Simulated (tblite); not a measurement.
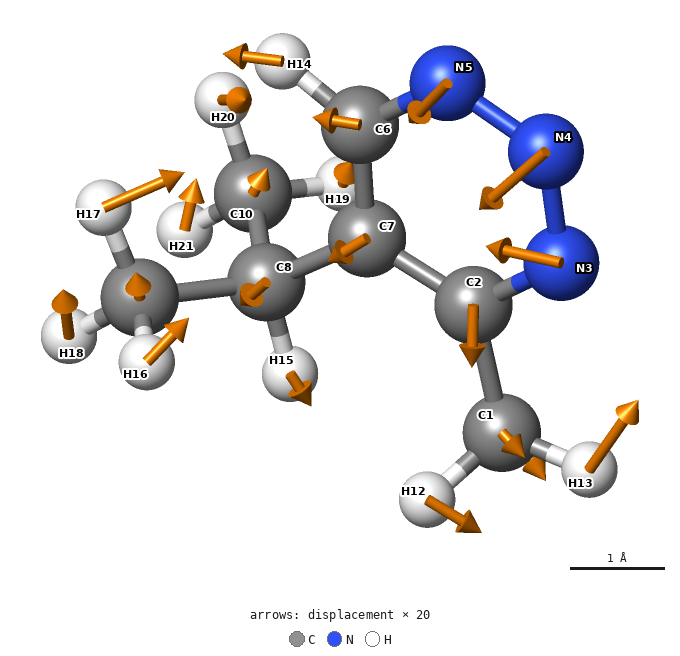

This is a relaxation of C7H11N3. The starting structure is drawn; orange arrows show the displacements, magnified 20 times. The two geometries are superimposed by the best rigid fit.

Style: ball-and-stick. Shown at a tilt.

Theory: tblite, GFN2-xTB geometry optimisation, gas phase. 

**What did the optimiser do to the structure, and how much energy did it gain?**

An N atom moves most after the best rigid fit: 0.059 Å. Largest moves by element: N 0.059 Å, H 0.054 Å, C 0.035 Å. Near-neighbour distances that change, for instance: N–N 1.329 → 1.287 Å, C–C 1.373 → 1.402 Å, C–N 1.346 → 1.325 Å, C–C 1.513 → 1.493 Å. Bond angles that change, for instance: N–C–C 122.7° → 120.2°, C–N–N 119.2° → 121.6°, C–C–H 111.2° → 108.8°. After 29 geometry steps the energy has fallen by 3.41 kcal/mol.

Timing: the GFN2-xTB geometry optimisation behind this (21 atoms in its input) took 0.19 s of wall time on one thread of Arm Neoverse V2, with a peak memory of 0.18 GiB. The host was shared with other jobs, which can slow a run.
